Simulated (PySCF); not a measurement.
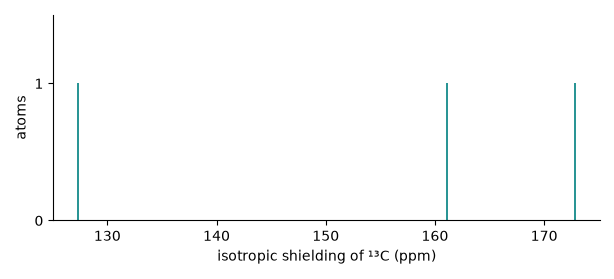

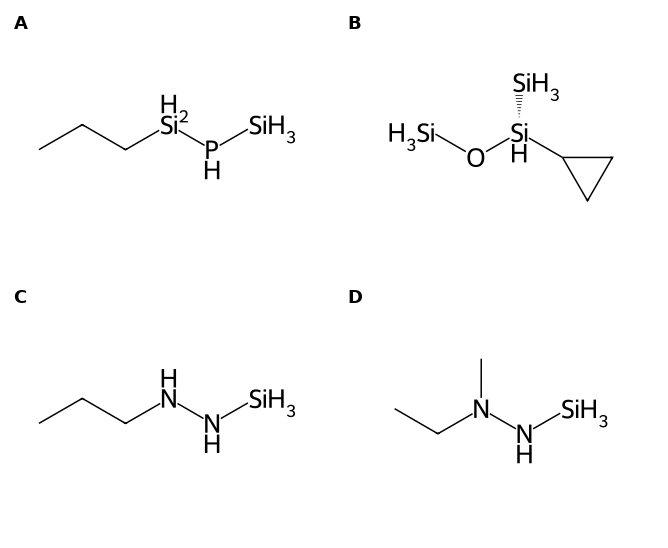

The sticks are computed shieldings of one of the molecules, for one fixed geometry (GFN2-xTB) with near-equal lines merged to their mean. Low shielding means a high chemical shift. Method: GIAO PBE0/pcSseg-1 NMR shielding, non-relativistic, gas phase (PySCF 2.14.0).

Question: Match the spectrum to a structure.

Answer: C, `CCCNN[SiH3]`. Its 3 C atoms give lines at 127.3, 161.1, 172.8 ppm.

The geometry is semi-empirical. Around Si such bond lengths and angles can be off by a tenth of an ångström or more and by several degrees, and values that hang on the shape move with them.

Timing: 4 timed runs behind this (PBE0/pcSseg-1 NMR shielding; inputs of 18 to 19 atoms) took 58 to 80 s of wall time each, on one thread (processor not recorded).
